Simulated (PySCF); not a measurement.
## Electronic structure of C$_{5}$H$_{9}$NO$_{2}$Si (SMILES [SiH3]CCOc1ncco1) in real space

```xyz
18

Si   -3.1342    0.2552   -0.8333
C    -1.3796    0.5428   -0.1607
C    -0.7652   -0.7187    0.4157
O     0.5058   -0.4803    1.0302
C     1.5052   -0.2493    0.1993
N     1.4938   -0.2502   -1.0958
C     2.7910    0.0294   -1.4464
C     3.5252    0.1869   -0.3235
O     2.6989    0.0076    0.7487
H    -3.9902   -0.2348    0.2506
H    -3.6485    1.5304   -1.3327
H    -3.1006   -0.7331   -1.9106
H    -0.7301    0.9049   -0.9580
H    -1.3944    1.3090    0.6162
H    -0.6415   -1.4740   -0.3660
H    -1.3743   -1.1214    1.2272
H     3.0778    0.0932   -2.4748
H     4.5522    0.4086   -0.1275
```

Geometry: GFN2-xTB.

Method: PBE0/pcSseg-1, SCF density, gas phase, non-relativistic in PySCF.

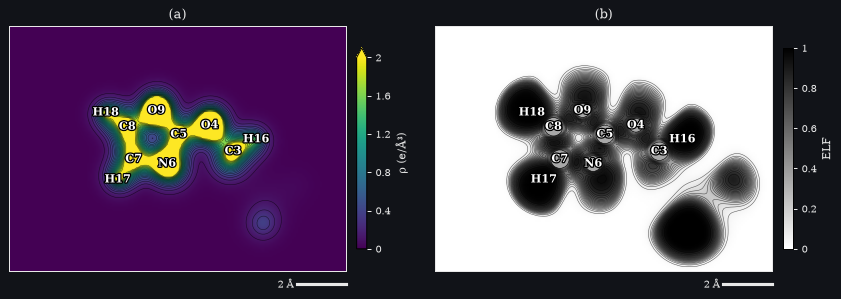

Figure 1. (a) total electron density; (b) ELF on the plane of atoms C5, N6 and C7. Grey discs cover the atomic cores in the ELF map.

Read the bonding off the picture.

Atoms in the plane: C, O, N and H.
C–N (1.30 Å): ρ is about 2.7 e/Å³ halfway; the ELF peaks at about 0.90 between the atoms: a covalent bond.
C–O (1.32 Å): the density is about 2.6 e/Å³ at the midpoint; the ELF peaks at about 0.90 between the atoms (a polar covalent bond).
C–C (1.35 Å): the density is about 2.3 e/Å³ at the midpoint; the ELF peaks at about 0.95 between the atoms; a covalent bond.
C–H (1.07 Å): the density is about 2.1 e/Å³ at the midpoint; the ELF climbs to about 1 towards the hydrogen, as it does in any bond to H (a covalent bond by its length).
C–O (1.37 Å): the density is about 2.3 e/Å³ at the midpoint; the ELF peaks at about 0.90 between the atoms, as expected for a polar covalent bond.
The ELF also peaks beside N6, O4 and O9, away from the bonds: lone-pair regions.

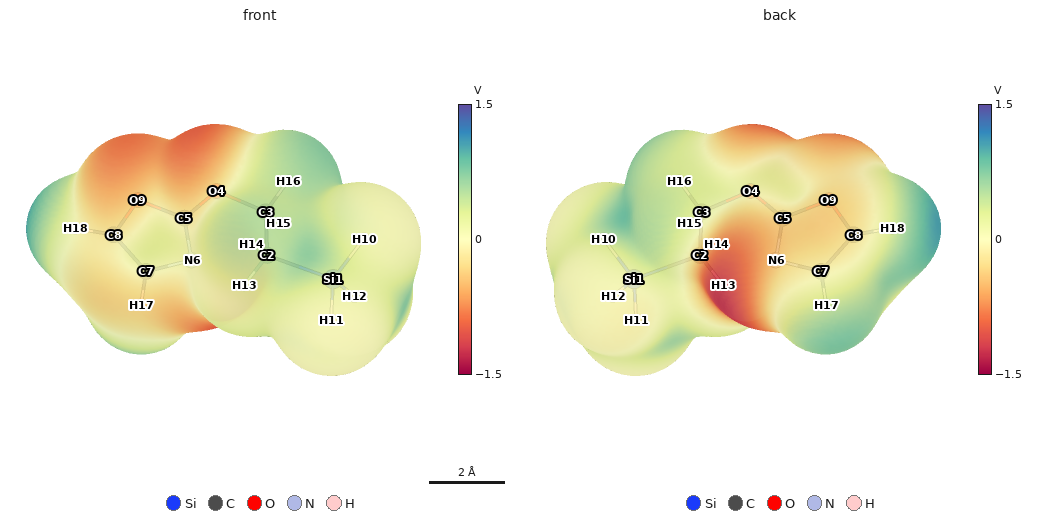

Figure 2. The molecular electrostatic potential painted on the density surface at 0.001 e/bohr³, seen from the front and from behind; red is negative and blue positive.

Where is the surface potential most negative and most positive?

The most negative region (about −1.3 V, or −30 kcal/mol for a unit charge) lies over N6, the most positive (about +1.0 V, or +23 kcal/mol for a unit charge) over H18. N6 is a likely acceptor of a hydrogen bond.

The PBE0/pcSseg-1 NMR shielding run behind this (18 atoms in its input) needed 25 s of wall time on one thread of AMD EPYC 9B45, with a peak memory of 0.92 GiB. The host was shared, so the time is rough.
